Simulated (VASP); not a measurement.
Band-structure run of Ga₂AsP (part 1 of 2)

- system: Ga₂AsP (16 atoms in the cell)
- method: Kohn-Sham DFT of a periodic cell, PBEsol, VASP PAW PBE potentials, recommended, no spin polarisation (VASP 6.6.1)

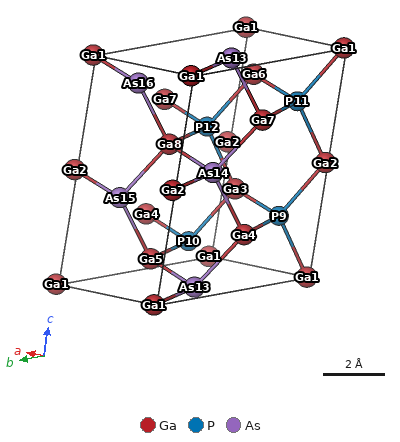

The structure as given in the input (ball-and-stick view of the cell of the calculation, seen at an oblique angle; atoms are numbered from 1 in the order of the input). Near neighbours in the crystal (not all of them lie inside the picture): Ga has 2 As at 2.42 to 2.48 Å and 2 P at 2.33 to 2.42 Å; Ga has 1 As at 2.44 Å and 3 P at 2.33 to 2.42 Å; Ga has 3 As at 2.42 to 2.48 Å and 1 P at 2.35 Å; P has 4 Ga at 2.33 to 2.42 Å; As has 4 Ga at 2.42 to 2.48 Å.

## INCAR
```
PREC = Accurate
ENCUT = 520
EDIFF = 1E-7
ISMEAR = 0
SIGMA = 0.02
LREAL = F
LASPH = T
NELM = 80
ALGO = Fast
ISIF = 2
LWAVE = F
LCHARG = F
GGA = PS
```

## KPOINTS
```
regular mesh
0
Gamma
  2 2 1
```

## KPOINTS_OPT
```
path XGY,LGZ,NGM,RG
15
line-mode
reciprocal
 0.0000000000  0.0000000000 -0.5000000000  X
 0.0000000000  0.0000000000  0.0000000000  G

 0.0000000000  0.0000000000  0.0000000000  G
 0.0000000000  0.5000000000  0.0000000000  Y

 0.0000000000  0.5000000000 -0.5000000000  L
 0.0000000000  0.0000000000  0.0000000000  G

 0.0000000000  0.0000000000  0.0000000000  G
 0.5000000000 -0.5000000000  0.0000000000  Z

 0.5000000000 -0.5000000000 -0.5000000000  N
 0.0000000000  0.0000000000  0.0000000000  G

 0.0000000000  0.0000000000  0.0000000000  G
 0.5000000000  0.0000000000  0.0000000000  M

 0.5000000000  0.0000000000 -0.5000000000  R
 0.0000000000  0.0000000000  0.0000000000  G
```

## POSCAR
```
Ga2AsP                                  
1.0
   -2.6668380710     -5.6009352091      2.6361052902
    2.7809882122      2.7809943838      5.3455514267
   -5.8682368331      5.8682237354      0.0000128776
  Ga              P               As            
     8     4     4
Direct
     0.0108045541134590    0.0113007399322242    0.0027223039352616
     0.0108045541134590    0.0113007399322242    0.5027223039352616
     0.4966637692994142    0.2591828520040425    0.3741531026524700
     0.9928170302941602    0.4931995400102485    0.2481813028218712
     0.5069964518554909    0.7451411359372679    0.1267663424484231
     0.4966637692994142    0.2591828520040425    0.8741531026524703
     0.9928170302941602    0.4931995400102485    0.7481813028218713
     0.5069964518554909    0.7451411359372679    0.6267663424484231
     0.1248719499590840    0.1885200987897448    0.2812292632685883
     0.6208920081026874    0.4314053976978995    0.1552128621558025
     0.1248719499590840    0.1885200987897448    0.7812292632685881
     0.6208920081026874    0.4314053976978995    0.6552128621558024
     0.1214486528941272    0.6823165884186553    0.0303469662960846
     0.1214486528941272    0.6823165884186553    0.5303469662960848
     0.6255055834815770    0.9389336472099172    0.4063878564214986
     0.6255055834815770    0.9389336472099172    0.9063878564214986
```

Run on 8 threads of Intel Xeon @ 2.50GHz (Skylake/Cascade Lake), 176 GiB of memory available, shared host.

Run as:
```bash
cat potpaw_PBE.64/Ga_d/POTCAR potpaw_PBE.64/P/POTCAR potpaw_PBE.64/As/POTCAR > POTCAR
mpirun -np 8 vasp_std > vasp.out
```

## OSZICAR
```
N       E                     dE             d eps       ncg     rms          rms(c)
DAV:   1     0.154412429075E+04    0.15441E+04   -0.61864E+04   800   0.238E+03
DAV:   2     0.275834014366E+03   -0.12683E+04   -0.12118E+04   712   0.711E+02
DAV:   3    -0.439663948539E+02   -0.31980E+03   -0.29966E+03   864   0.221E+02
DAV:   4    -0.730061039807E+02   -0.29040E+02   -0.28275E+02   816   0.642E+01
DAV:   5    -0.749671550371E+02   -0.19611E+01   -0.19529E+01   960   0.175E+01    0.104E+01
RMM:   6    -0.729787134615E+02    0.19884E+01   -0.39345E+00   946   0.790E+00    0.610E+00
RMM:   7    -0.726969331961E+02    0.28178E+00   -0.27790E+00   976   0.382E+00    0.209E+00
RMM:   8    -0.726587328995E+02    0.38200E-01   -0.26128E-01   943   0.246E+00    0.592E-01
RMM:   9    -0.726649889912E+02   -0.62561E-02   -0.75382E-02  1158   0.106E+00    0.280E-01
RMM:  10    -0.726659632934E+02   -0.97430E-03   -0.95533E-03  1038   0.376E-01    0.144E-01
[... 270 further cycles ...]
DAV:   1     0.160739413388E+04    0.28397E+02      200
DAV:   2     0.316975221313E+03   -0.12904E+04      176
DAV:   3    -0.115960710835E+02   -0.32857E+03      224
DAV:   4    -0.401584648940E+02   -0.28562E+02      192
DAV:   5    -0.421599090190E+02   -0.20014E+01      256
DAV:   6    -0.421868214487E+02   -0.26912E-01      224
DAV:   7    -0.421877711189E+02   -0.94967E-03      248
DAV:   8    -0.421877879270E+02   -0.16808E-04      232
DAV:   9    -0.421877883192E+02   -0.39217E-06      248
DAV:  10    -0.421877883240E+02   -0.48594E-08      128
```

## Parts of OUTCAR
```
PREC = Accurate
   ENCUT = 520
   EDIFF = 1E-7
   ISMEAR = 0
   LREAL = F
   LASPH = T
   NELM = 80
   ISIF = 2
   GGA = PS

 ion  position               nearest neighbor table
   1  0.011  0.011  0.003-  16 2.42   9 2.42  11 2.42  13 2.43
   2  0.011  0.011  0.503-  15 2.42  11 2.42   9 2.42  14 2.43
   3  0.497  0.259  0.374-   9 2.33  10 2.42  12 2.42  15 2.44
   4  0.993  0.493  0.248-  10 2.33   9 2.35  13 2.48  14 2.48
   5  0.507  0.745  0.127-  10 2.35  13 2.42  15 2.48  16 2.48
   6  0.497  0.259  0.874-  11 2.33  12 2.42  10 2.42  16 2.44
   7  0.993  0.493  0.748-  12 2.33  11 2.35  14 2.48  13 2.48
   8  0.507  0.745  0.627-  12 2.35  14 2.42  16 2.48  15 2.48
   9  0.125  0.189  0.281-   3 2.33   4 2.35   1 2.42   2 2.42
  10  0.621  0.431  0.155-   4 2.33   5 2.35   3 2.42   6 2.42
  11  0.125  0.189  0.781-   6 2.33   7 2.35   2 2.42   1 2.42
  12  0.621  0.431  0.655-   7 2.33   8 2.35   6 2.42   3 2.42
  13  0.121  0.682  0.030-   5 2.42   1 2.43   4 2.48   7 2.48
  14  0.121  0.682  0.530-   8 2.42   2 2.43   7 2.48   4 2.48
  15  0.626  0.939  0.406-   2 2.42   3 2.44   5 2.48   8 2.48
  16  0.626  0.939  0.906-   1 2.42   6 2.44   8 2.48   5 2.48

  LATTYP: Found a triclinic cell.
 ALAT       =    18.1082255712
 B/A-ratio  =     0.4675183759
 C/A-ratio  =     1.3544612059
 COS(alpha) =     0.0032885367
 COS(beta)  =     0.5703514479
 COS(gamma) =     0.8181194484

  Lattice vectors:

 A1 = (   3.3155489033, -14.2890997698,  10.6177491295)
 A2 = (   0.1141501412,  -2.8199408253,   7.9816567169)
 A3 = (   3.5076591708, -22.8993714475,  -8.0550233184)

Analysis of symmetry for initial positions (statically):
=====================================================================
 Subroutine PRICEL returns following result:

  LATTYP: Found a base centered monoclinic cell.
 ALAT       =    12.8260878918
 B/A-ratio  =     0.3235176199
 C/A-ratio  =     0.5174197229
 COS(beta)  =    -0.2091439240

  Lattice vectors:

 A1 = (  -5.6009564875,  -2.6668233414,   2.6361117290)
 A2 = (  -2.6668380710,  -5.6009352091,   2.6361052902)
 A3 = (   2.7809882122,   2.7809943838,   5.3455514267)

   2 primitive cells build up your supercell.

 Routine SETGRP: Setting up the symmetry group for a
 triclinic supercell.

 Subroutine GETGRP returns: Found  1 space group operations
 (whereof  1 operations were pure point group operations)
 out of a pool of  2 trial point group operations.

The static configuration has the point symmetry C_1 .

Analysis of symmetry for dynamics (positions and initial velocities):
=====================================================================
 Subroutine PRICEL returns following result:

  LATTYP: Found a base centered monoclinic cell.
 ALAT       =    12.8260878918
 B/A-ratio  =     0.3235176199
 C/A-ratio  =     0.5174197229
 COS(beta)  =    -0.2091439240

  Lattice vectors:

 A1 = (  -5.6009564875,  -2.6668233414,   2.6361117290)
 A2 = (  -2.6668380710,  -5.6009352091,   2.6361052902)
 A3 = (   2.7809882122,   2.7809943838,   5.3455514267)

   2 primitive cells build up your supercell.

 Routine SETGRP: Setting up the symmetry group for a
 triclinic supercell.

 Subroutine GETGRP returns: Found  1 space group operations
 (whereof  1 operations were pure point group operations)
 out of a pool of  2 trial point group operations.

The dynamic configuration has the point symmetry C_1 .

 Subroutine INISYM returns: Found  1 space group operations
 (whereof  1 operations are pure point group operations),
 and found     2 'primitive' translations

----------------------------------------------------------------------------------------

                                     Primitive cell

  volume of cell :     172.6956

  direct lattice vectors                    reciprocal lattice vectors
    -5.600956488 -2.666823341  2.636111729    -0.215819513  0.124998536  0.047248875
    -2.666838071 -5.600935209  2.636105290     0.124998278 -0.215820181  0.047249751
     2.780988212  2.780994384  5.345551427     0.044787845  0.044787636  0.140470329

  length of vectors
     6.740307512  6.740293140  6.636470843     0.253840801  0.253841405  0.154090223

  position of ions in fractional coordinates (direct lattice)
     0.005444608  0.005359946  0.011300740
     0.748306205  0.748357564  0.259182852
     0.496362606  0.496454425  0.493199540
     0.253532685  0.253463767  0.745141136
     0.562458527  0.562413423  0.188520099
     0.310425724  0.310466284  0.431405398
     0.060693933  0.060754720  0.682316588
     0.812775713  0.812729871  0.938933647

  ion indices of the primitive-cell ions
   primitive index   ion index
                 1           1
                 2           6
                 3           4
                 4           5
                 5          11
                 6          10
                 7          13
                 8          16

----------------------------------------------------------------------------------------

 KPOINTS: regular mesh

Automatic generation of k-mesh.
 Grid dimensions read from file:
 generate k-points for:    2    2    1

 Generating k-lattice:

  Cartesian coordinates                     Fractional coordinates (reciprocal lattice)
    -0.045410617 -0.045410822  0.047249313     0.500000000  0.000000000 -0.000000000
     0.022393922  0.022393818  0.070235165     0.000000000  0.500000000 -0.000000000
    -0.107909756  0.062499268  0.023624438    -0.000000000  0.000000000  1.000000000

  Length of vectors
     0.079729320  0.077045111  0.126920401

  Shift w.r.t. Gamma in fractional coordinates (k-lattice)
     0.000000000  0.000000000  0.000000000

 -----------------------------------------------------------------------------
|                                                                             |
|           W    W    AA    RRRRR   N    N  II  N    N   GGGG   !!!           |
|           W    W   A  A   R    R  NN   N  II  NN   N  G    G  !!!           |
|           W    W  A    A  R    R  N N  N  II  N N  N  G       !!!           |
|           W WW W  AAAAAA  RRRRR   N  N N  II  N  N N  G  GGG   !            |
|           WW  WW  A    A  R   R   N   NN  II  N   NN  G    G                |
|           W    W  A    A  R    R  N    N  II  N    N   GGGG   !!!           |
|                                                                             |
|     Your reciprocal lattice and k-lattice belong to different lattice       |
|     classes:                                                                |
|                                                                             |
|        The reciprocal lattice is triclinic,                                 |
|        whereas your k-lattice is base-centered monoclinic.                  |
|                                                                             |
|     Results are often still useful ...                                      |
|                                                                             |
 -----------------------------------------------------------------------------

 Subroutine IBZKPT returns following result:
 ===========================================

 Found      4 irreducible k-points:

 Following reciprocal coordinates:
            Coordinates               Weight
  0.000000  0.000000  0.000000      1.000000
  0.500000  0.000000  0.000000      1.000000
  0.000000  0.500000  0.000000      1.000000
  0.500000  0.500000  0.000000      1.000000
   k-points           NKPTS =      4   k-points in BZ     NKDIM =      4   number of bands    NBANDS=     88
   number of dos      NEDOS =    301   number of ions     NIONS =     16
   total plane-waves  NPLWV = 160000
   dimension x,y,z NGX =    50 NGY =   50 NGZ =   64
   dimension x,y,z NGXF=   100 NGYF=  100 NGZF=  128
   ions per type =               8   4   4
   NGX,Y,Z   is equivalent  to a cutoff of  12.33, 12.53, 12.82 a.u.
   NGXF,Y,Z  is equivalent  to a cutoff of  24.66, 25.05, 25.64 a.u.
 SYSTEM =  unknown system
   PREC   = accura    normal or accurate (medium, high low for compatibility)
   ISTART =      0    job   : 0-new  1-cont  2-samecut
   ICHARG =      2    charge: 1-file 2-atom 10-const
   ISPIN  =      1    spin polarized calculation?
   LNONCOLLINEAR =      F non collinear calculations
   LSORBIT =      F    spin-orbit coupling
   LASPH  =      T    aspherical Exc in radial PAW
   ENCUT  =  520.0 eV  38.22 Ry    6.18 a.u.  12.53 12.34 15.43*2*pi/ulx,y,z
   NELM   =     80;   NELMIN=  2; NELMDL= -5     # of ELM steps
   EDIFF  = 0.1E-06   stopping-criterion for ELM
   LREAL  =      F    real-space projection
   EDIFFG = 0.1E-05   stopping-criterion for IOM
   NSW    =      0    number of steps for IOM
   IBRION =     -1    ionic relax: 0-MD 1-quasi-New 2-CG
   NFREE  =      0    steps in history (QN), initial steepest desc. (CG)
   ISIF   =      2    stress and relaxation
   ISYM   =      2    0-nonsym 1-usesym 2-fastsym
   POTIM  = 0.5000    time-step for ionic-motion
   TEBEG  =    0.0;   TEEND  =   0.0 temperature during run
   PSTRESS=    0.0 pullay stress
   NELECT =     144.0000    total number of electrons
   NUPDOWN=      -1.0000    fix difference up-down
   EMIN   =  10.00;   EMAX   =-10.00  energy-range for DOS
   EFERMI =   0.00;   METHOD = LEGACY
   ISMEAR =     0;   SIGMA  =   0.02  broadening in eV -4-tet -1-fermi 0-gaus
   EFERMI_NEDOS =   21; number of points for ismear=-14 and -15
   IALGO  =     68    algorithm
   IMIX   =      4    mixing-type and parameters
     AMIX     =   0.40;   BMIX     =  1.00
     AMIX_MAG =   1.60;   BMIX_MAG =  1.00
  volume/ion in A,a.u.               =      21.59       145.68
  Fermi-wavevector in a.u.,A,eV,Ry     =   1.222997  2.311128 20.350514  1.495721
  Thomas-Fermi vector in A             =   2.358123
   LORBIT       =      0    0 simple, 1 ext, 2 COOP (PROOUT), +10 PAW based schemes
   GGA     = PS    functional components
   LHFCALC =     F    Hartree Fock is set to
   AEXX    =    0.0000 exact exchange contribution
   IVDW    =     0    specifies the selected vdW correction
   LEPSILON=     F    determine dielectric tensor
   LRPA    =     F    only Hartree local field effects (RPA)
 non-spin polarized calculation
 RMM-DIIS sequential band-by-band and
 Gauss-broadening in eV      SIGMA  =   0.02
  energy-cutoff  :      520.00
  volume of cell :      345.39
 maximum number of plane-waves:      9328
   NGX = 25   NGY = 25   NGZ = 31

 number of electron     144.0000000 magnetization

 Free energy of the ion-electron system (eV)
  ---------------------------------------------------
  ext. energy  EPLUGINS =         0.00000000
  ---------------------------------------------------
  free energy    TOTEN  =       -72.66621490 eV

  energy without entropy =      -72.66621490  energy(sigma->0) =      -72.66621490

 E-fermi :   4.4050     XC(G=0):  -9.8364     alpha+bet :-10.1918

 val. band max:        4.3004347689   @ k =   0.0000   0.0000   0.0000
 cond. band min:       4.8424336410   @ k =   0.0000   0.0000   0.0000
 fundamental gap:      0.5419988721
 Fermi energy:         4.4050020440
```

The PBEsol band structure behind this (16 atoms in its input) took 11 min (wall time) on 8 MPI ranks of Intel Xeon Platinum 8259CL (Skylake/Cascade Lake). The machine was shared, so the time is rough.
